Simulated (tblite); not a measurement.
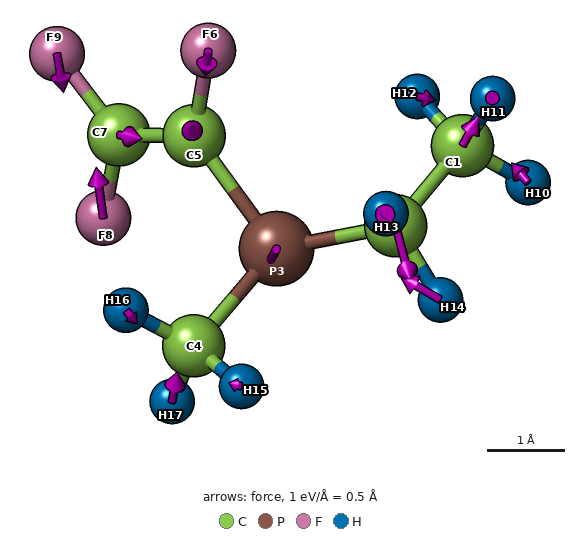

Starting geometry of C₅H₈F₃P with the computed forces as purple arrows. Style: ball-and-stick. Shown at a tilt.

Computed with GFN2-xTB geometry optimisation, gas phase (tblite 0.8.0). 

> Is this structure relaxed? If not, where do the atoms go?

It isn't relaxed: the largest force vector, on the P atom, is 3.07 eV/Å. The final displacements have little in common with the starting forces (cosine between the two patterns 0.25). Over 102 geometry steps the energy falls by 26.0 kcal/mol. An H atom moves most after the best rigid fit: 0.96 Å. Largest moves by element: H 0.96 Å, P 0.39 Å, F 0.35 Å, C 0.24 Å. Near-neighbour distances that change, for instance: C–H 1.141 → 1.094 Å, C–P 1.818 → 1.858 Å, C–H 1.122 → 1.088 Å, C–F 1.378 → 1.347 Å. Bond angles that change, for instance: C–P–C 114.2° → 98.3°, F–C–F 118.7° → 110.8°, C–P–C 104.1° → 96.6°. Among other motions, groups turn about C–C by about 50°. The run took 0.58 s on 1 thread of Arm Neoverse V2, with other jobs on the host.
